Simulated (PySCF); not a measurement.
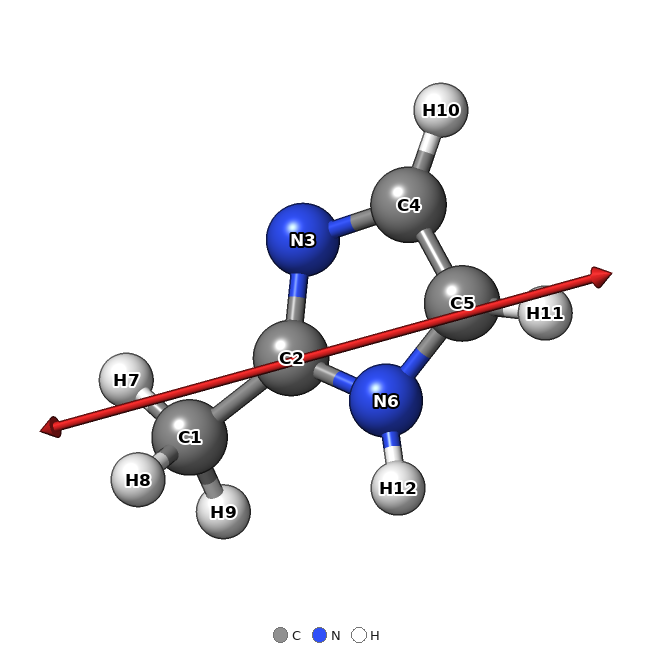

The double arrow shows the direction of the transition dipole to excited singlet state 2 (its length means nothing). Computed geometry: PBE0-D3(BJ)/def2-SVP optimisation. No frequency run is at hand to confirm it as a minimum. Method: TDDFT CAM-B3LYP/def2-SVPD, vertical, gas phase, core orbitals frozen in the response (PySCF 2.14.0).

Question. How is the transition polarised?

Answer. Nearly parallel to the N3–C4 bond.

Question. Where does the transition lie, and how strong is it?

Answer. 6.48 eV (191 nm), oscillator strength 0.21, mainly HOMO → LUMO+1 (weight 0.94); transition dipole 2.94 D.

The TDDFT CAM-B3LYP/def2-SVPD run behind this (12 atoms in its input) needed 30 s of wall time on one thread (processor not recorded).
